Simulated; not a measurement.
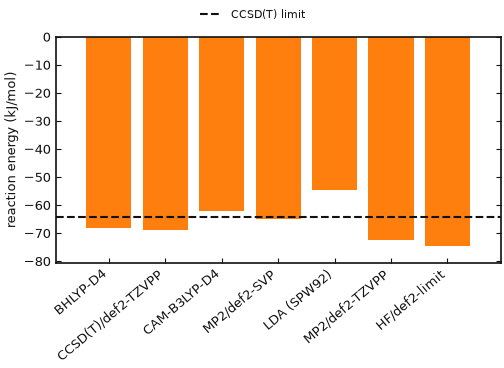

Electronic reaction energy of C₂H₆OSn (C[CH2][Sn][OH]) [singlet] + C₃H₈OSi (CC[Si]OC) [singlet] → C₄H₁₀Sn (C[CH2][Sn][CH2]C) [singlet] + CH₄O₂Si (CO[Si]O) [singlet] (SMILES in brackets) at several levels (functionals in def2-TZVPP unless a basis is named), isolated molecules at PBE0-D4 triple-zeta geometries, minima by their frequencies, no zero-point or thermal terms. The line is frozen-core CCSD(T) at the basis limit (MP2 extrapolated from triple and quadruple zeta, plus CCSD(T) less MP2 in a smaller set). The distance of CCSD(T)/def2-TZVPP, MP2/def2-SVP and MP2/def2-TZVPP to the limit includes basis error. Core potentials past Kr. The limit lies 4.6 kJ/mol from CCSD(T)/def2-TZVPP, so the line itself is uncertain by a part of that.

Which level comes closest to the line (CCSD(T) limit), and which misses most?

Closest MP2/def2-SVP (−64.8 kJ/mol), against −64.3 kJ/mol; farthest HF/def2-limit (−74.6 kJ/mol).

Give the values.

| level | kJ/mol | less CCSD(T) limit |
| --- | --- | --- |
| BHLYP-D4 | −68.3 | −4.0 |
| CCSD(T)/def2-TZVPP | −68.9 | −4.6 |
| CAM-B3LYP-D4 | −61.9 | 2.3 |
| MP2/def2-SVP | −64.8 | −0.5 |
| LDA (SPW92) | −54.7 | 9.6 |
| MP2/def2-TZVPP | −72.3 | −8.0 |
| HF/def2-limit | −74.6 | −10.3 |
| CCSD(T) limit | −64.3 | 0.0 |

Known limits of this run: outer-core shells are correlated without core-valence functions, which makes the correlated values less sure; spin-orbit coupling is left out, and with Sn it can shift these values; one conformer of each flexible molecule.
